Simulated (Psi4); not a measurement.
**BeH2 (SMILES [H][Be][H]), step by step**

We compute a geometry optimisation (B3LYP/6-31+G*), then the harmonic vibrations of BeH2. The job is set up through an ASE script.

The calculation is run with Psi4 1.11.

## (1) The structure to begin with

The species is BeH2 (3 atoms), meant as a singlet with charge 0. SMILES: `[H][Be][H]`. The shape comes from GFN2-xTB, which is rough for such elements, and wasn't checked as a minimum. The run starts from this shape.

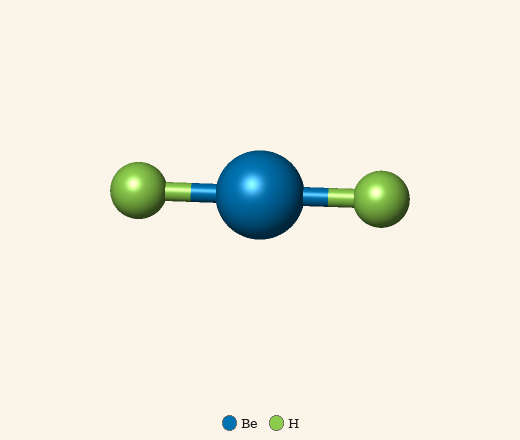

Viewed from a chosen angle; beryllium blue, hydrogen green.

## (2) A geometry optimisation at B3LYP/6-31+G(d) (density fitting, Cartesian functions) (run 1)

beh2.xyz reads:

```xyz
3
BeH2
Be    -0.000840    -0.000480    -0.000030
H     -0.018180    -0.022770     1.279120
H      0.019030     0.023250    -1.279100
```

beh2_ase.py reads:

```python
import numpy as np
from ase.calculators.psi4 import Psi4
from ase.io import read
from ase.optimize import LBFGS

mol = read('beh2.xyz')
calc = Psi4(atoms=mol, method='b3lyp', basis='6-31+G*', memory='1600MB', num_threads=1, charge=0, multiplicity=1, label='beh2')
mol.calc = calc

opt = LBFGS(mol)
done = opt.run(fmax=0.01, steps=40)
print('converged:', done)
for s, p in zip(mol.symbols, mol.positions):
    print(f'{s:2s} {p[0]:12.6f} {p[1]:12.6f} {p[2]:12.6f}')
```

On the command line:

```
$ python beh2_ase.py
```

beh2.dat:

```text
[...]
  Running in c1 symmetry.
[...]
  Nuclear repulsion =    3.377523798022481
[...]
  Multiplicity = 1
[...]
  Nalpha       = 3
  Nbeta        = 3
[...]
    Number of basis functions: 23
[...]
   @DF-RKS iter   1:   -15.89419049235125   -4.32923e-01   6.68268e-03 ADIIS/DIIS
[...]
   @DF-RKS iter   6:   -15.91871619176534   -6.27143e-11   8.65187e-09 DIIS
[...]
    Orbital Energies [Eh]
    ---------------------
    Doubly Occupied:
       1A     -4.040494     2A     -0.352001     3A     -0.315773
    Virtual:
       4A     -0.037527     5A     -0.037527     6A      0.014546
       7A      0.026153     8A      0.052670     9A      0.052670
      10A      0.092647    11A      0.256891    12A      0.356196
      13A      0.356196    14A      0.397481    15A      0.416841
      16A      0.750460    17A      0.827564    18A      0.827566
      19A      0.884925    20A      0.884925    21A      1.205229
      22A      1.652617    23A      2.623052
[...]
  @DF-RKS Final Energy:   -15.91871619176534
   => Energetics <=
    Nuclear Repulsion Energy =              3.3775237980224810
    One-Electron Energy =                 -27.0764052272738311
    Two-Electron Energy =                  10.6808951296707733
    DFT Exchange-Correlation Energy =      -2.9007298921847657
    Empirical Dispersion Energy =           0.0000000000000000
    VV10 Nonlocal Energy =                  0.0000000000000000
    Total Energy =                        -15.9187161917653430
[...]
 Multipole Moments:
 ------------------------------------------------------------------------------------
     Multipole            Electronic (a.u.)      Nuclear  (a.u.)        Total (a.u.)
 ------------------------------------------------------------------------------------
 L = 1.  Multiply by 2.5417464519 to convert [e a0] to [Debye]
 Dipole X            :         -0.0026175            0.0014850           -0.0011324
 Dipole Y            :         -0.0014900            0.0008454           -0.0006446
 Dipole Z            :         -0.0000618            0.0000351           -0.0000268
 Magnitude           :                                                    0.0013033
[...]
  -Total Gradient:
     Atom            X                  Y                   Z
    ------   -----------------  -----------------  -----------------
       1       -0.000055065759    -0.000031351457    -0.000000743739
       2        0.000028903624     0.000017366094    -0.000093360870
       3        0.000026177245     0.000013993965     0.000094104993
[...]
```

On the terminal:

```text
Step     Time          Energy          fmax
LBFGS:    0 hh:mm:ss     -433.124181        0.909774
LBFGS:    1 hh:mm:ss     -433.144636        0.666570
LBFGS:    2 hh:mm:ss     -433.170086        0.062224
LBFGS:    3 hh:mm:ss     -433.170331        0.005104
converged: True
Be    -0.000577    -0.000330    -0.000017
H     -0.019072    -0.023785     1.331394
H      0.019659     0.024116    -1.331387
```

It took 8.7 s on 1 thread of Intel Xeon Platinum 8259CL at 2.50GHz (Skylake/Cascade Lake), shared host; peak memory 0.28 GiB.

The path in brief:

| step | energy from the first frame kept (eV) | largest force (eV/Å) |
| --- | --- | --- |
| 0 | 0.0000 | 0.9098 |
| 1 | -0.0205 | 0.6666 |
| 2 | -0.0459 | 0.0622 |
| 3 | -0.0462 | 0.0051 |

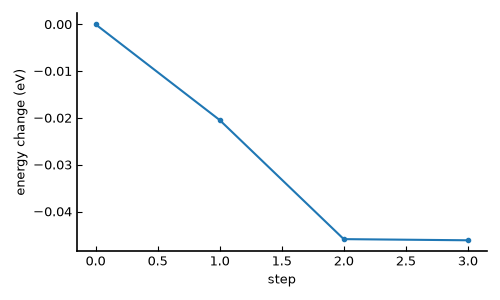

Energy along the run.

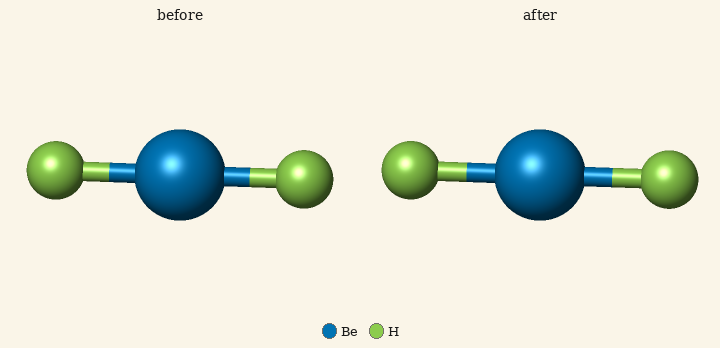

Before and after, at one scale.

After the run. Bond lengths: Be1–H2 1.332 Å, Be1–H3 1.332 Å. Angles: H2–Be1–H3 179.9°.

## (3) Vibrational wavenumbers at B3LYP/6-31+G(d) (density fitting, Cartesian functions) (run 2)

beh2.xyz reads:

```xyz
3
BeH2
Be    -0.000768    -0.000439    -0.000026
H     -0.019263    -0.023894     1.331384
H      0.019468     0.024007    -1.331396
```

run_ase.py reads:

```python
import numpy as np
from ase.calculators.psi4 import Psi4
from ase.io import read
from ase.vibrations import Vibrations

mol = read('beh2.xyz')
calc = Psi4(atoms=mol, method='b3lyp', basis='6-31+G*', memory='1600MB', num_threads=1, charge=0, multiplicity=1, label='beh2')
mol.calc = calc

vib = Vibrations(mol, delta=0.02)
vib.run()
vib.summary()
```

On the command line:

```
$ python run_ase.py
```

beh2.dat:

```text
[...]
  Running in c1 symmetry.
[...]
  Nuclear repulsion =    3.403253498153597
[...]
  Multiplicity = 1
[...]
  Nalpha       = 3
  Nbeta        = 3
[...]
    Number of basis functions: 23
[...]
   @DF-RKS iter   1:   -15.89360786300177   -4.31570e-01   6.75420e-03 DIIS/ADIIS
[...]
   @DF-RKS iter   6:   -15.91859491796793   -6.75264e-11   8.93178e-09 DIIS
[...]
    Orbital Energies [Eh]
    ---------------------
    Doubly Occupied:
       1A     -4.038541     2A     -0.352637     3A     -0.316551
    Virtual:
       4A     -0.037236     5A     -0.037236     6A      0.014518
       7A      0.026151     8A      0.052811     9A      0.052812
      10A      0.095166    11A      0.255309    12A      0.356699
      13A      0.356699    14A      0.403318    15A      0.417323
      16A      0.751380    17A      0.826956    18A      0.826959
      19A      0.885459    20A      0.885459    21A      1.211600
      22A      1.671285    23A      2.625572
[...]
  @DF-RKS Final Energy:   -15.91859491796793
   => Energetics <=
    Nuclear Repulsion Energy =              3.4032534981535969
    One-Electron Energy =                 -27.1262477811890044
    Two-Electron Energy =                  10.7085711470252249
    DFT Exchange-Correlation Energy =      -2.9041717819577424
    Empirical Dispersion Energy =           0.0000000000000000
    VV10 Nonlocal Energy =                  0.0000000000000000
    Total Energy =                        -15.9185949179679262
[...]
 Multipole Moments:
 ------------------------------------------------------------------------------------
     Multipole            Electronic (a.u.)      Nuclear  (a.u.)        Total (a.u.)
 ------------------------------------------------------------------------------------
 L = 1.  Multiply by 2.5417464519 to convert [e a0] to [Debye]
 Dipole X            :         -0.0026262            0.0014860           -0.0011402
 Dipole Y            :         -0.0014977            0.0008458           -0.0006518
 Dipole Z            :         -0.0298900            0.0171046           -0.0127854
 Magnitude           :                                                    0.0128527
[...]
  -Total Gradient:
     Atom            X                  Y                   Z
    ------   -----------------  -----------------  -----------------
       1        0.000032005545     0.000074374532    -0.006340020857
       2        0.000033705310     0.000023022623    -0.000070410435
       3       -0.000065690774    -0.000097383185     0.006410359024
[...]
```

On the terminal:

```text
---------------------
  #    meV     cm^-1
---------------------
  0    3.0i     23.8i
  1    2.9i     23.8i
  2    0.0       0.1
  3    0.1       1.0
  4    0.1       1.0
  5   90.9     733.3
  6   90.9     733.3
  7  253.9    2047.6
  8  281.8    2272.8
---------------------
Zero-point energy: 0.359 eV
```

Wall time 32 s (1 thread of Intel Xeon Platinum 8259CL at 2.50GHz (Skylake/Cascade Lake), shared host); peak memory 0.42 GiB.

## (4) Results

| quantity | value |
| --- | --- |
| run 1, B3LYP/6-31+G*: total energy at the end | -15.91872 Eh |
| run 1, B3LYP/6-31+G*: dipole moment | 0.00 D |
| run 1, B3LYP/6-31+G*: HOMO energy | -8.59 eV |
| run 1, B3LYP/6-31+G*: LUMO energy | -1.02 eV |
| run 1, B3LYP/6-31+G*: HOMO–LUMO gap | 7.57 eV |

**Reading.** The optimisation (run 1, B3LYP/6-31+G*) took 3 steps and changed the energy by -0.046 eV.
